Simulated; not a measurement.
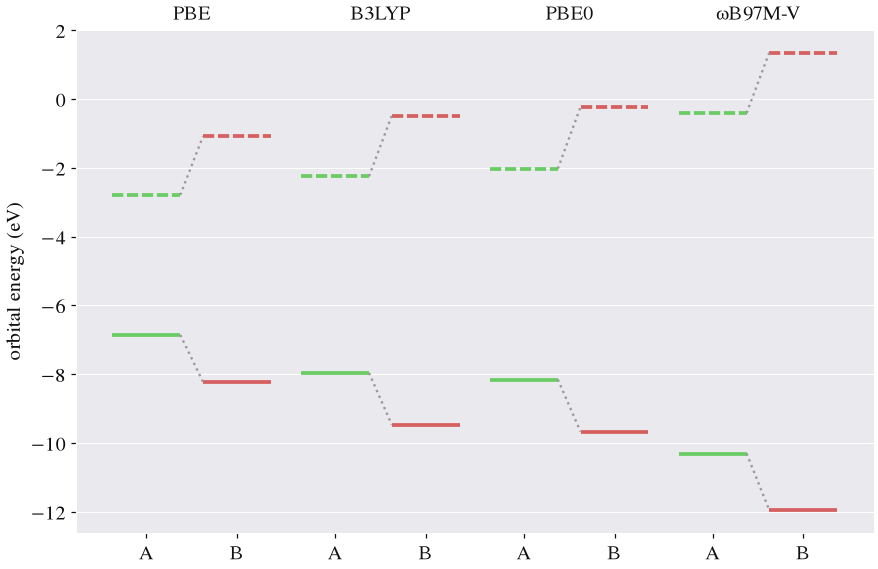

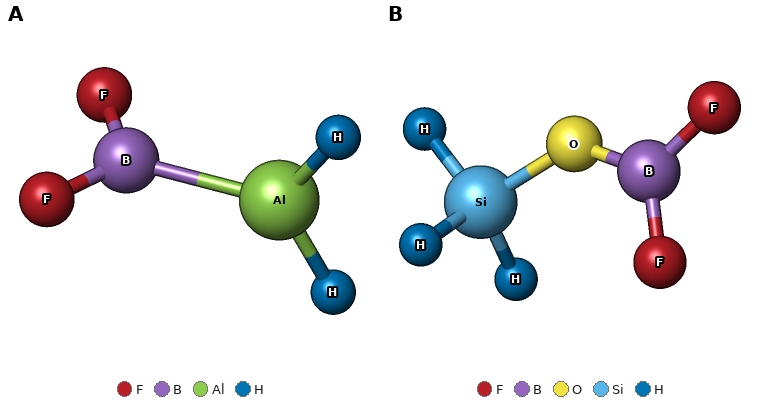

One change: A, AlBH₂F₂ (SMILES F[B](F)[AlH2]), becomes B, BSiH₃OF₂ (SMILES FB(F)O[SiH3]). AlH₂ on B is replaced by SiH₃O (bound through O). HOMO (solid) and LUMO (dashed) computed in def2-TZVPP at PBE0-D4/def2-TZVP geometries, both minima by their frequencies, gas phase. Empty levels above zero depend strongly on the basis.

Question: What does the change do to HOMO and LUMO?

Answer: PBE: the HOMO falls by 1.36 eV, the LUMO rises by 1.70 eV, and the separation goes from 4.07 to 7.14 eV. B3LYP: the HOMO falls by 1.50 eV, the LUMO rises by 1.76 eV, and the separation goes from 5.72 to 8.98 eV. PBE0: the HOMO falls by 1.52 eV, the LUMO rises by 1.79 eV, and the separation goes from 6.13 to 9.44 eV. ωB97M-V: the HOMO falls by 1.65 eV, the LUMO rises by 1.76 eV, and the separation goes from 9.90 to 13.31 eV.

Question: Do the functionals agree on the effect?

Answer: They agree on the direction for both levels; the HOMO shift lies between −1.65 and −1.36 eV and the LUMO shift between 1.70 and 1.79 eV, while the separations themselves differ by up to 6.2 eV between functionals.

Caveats: one conformer of each flexible molecule.
